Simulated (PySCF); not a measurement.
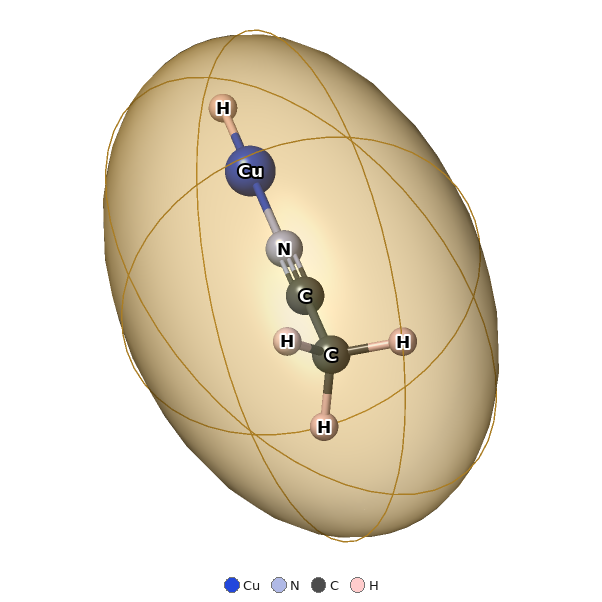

The ellipsoid shows the static dipole polarisability: its half-axes are proportional to the principal values. The species is neutral and a spin singlet. The geometry was computed by an optimisation with PBE0-D3(BJ)/def2-SVP. No frequency run is at hand to confirm it as a minimum. Other spin states may lie lower. Computed with B3LYP/def2-SVPD (PySCF 2.14.0).

Question: Give the principal values, the mean and the anisotropy.

Answer: Principal values 51.0, 51.0, 95.4 bohr³; mean 65.8 bohr³ (9.75 Å³); anisotropy 44.4 bohr³, so the longest axis is 1.87 times the shortest.

The TDDFT B3LYP/def2-SVPD run behind this (8 atoms in its input) took 12 s of wall time on one thread (processor not recorded).
